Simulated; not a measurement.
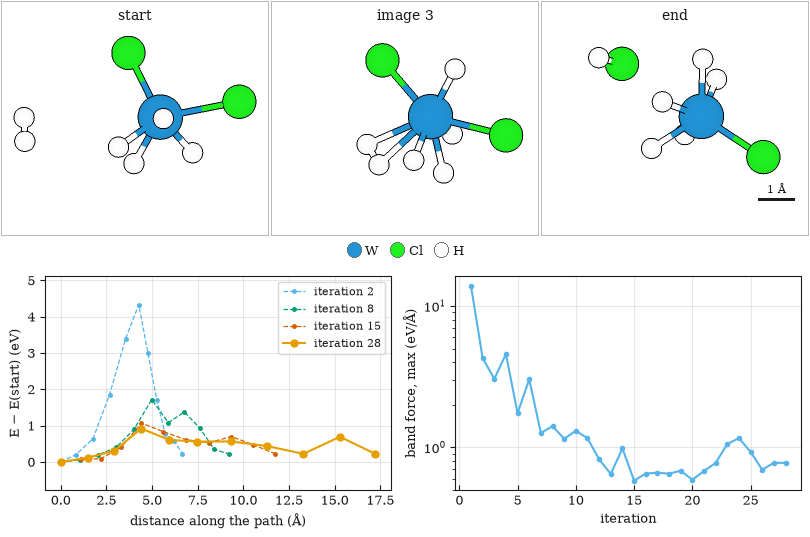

A nudged-elastic-band calculation for WH6Cl2, made up at the start of WH4Cl2 and H$_{2}$. Images are numbered from 0 (start) to 10 (end). The plot follows the band through its iterations. The picture is a ball-and-stick view, seen at a tilt.

These are results of an electronic-structure code, RKS PBE0-D4/def2-SVP, not measurements. Run with 9 movable images; climbing image; force threshold 0.05 eV/Å; iteration limit 28; starting path through a guess of the saddle point.

**How did the profile develop, and is the result final?**

The result isn't final. The band hadn't converged when the run stopped after 28 iterations. The largest component of the band force went from 14 to 0.78 eV/Å. The barrier read from it is provisional: over the last two iterations the highest image moved from 0.95 eV to 0.92 eV. The first iteration put the highest image at 6.06 eV. The highest point, image 3, lies 0.92 eV above the start and 0.70 eV above the end; the end is at +0.22 eV relative to the start. The profile has 2 maxima (images 3, 9) with a dip at image 8 (+0.22 eV), which on an unconverged band is provisional.

Limits of the set-up: the start holds two separate molecules, 2.9 Å apart at their closest, whose relative position is a soft coordinate.

The run took 16 min on 2 threads of Intel(R) Xeon(R) Platinum 8259CL CPU @ 2.50GHz (Skylake/Cascade Lake), on a shared host, peak memory 0.25 GiB.
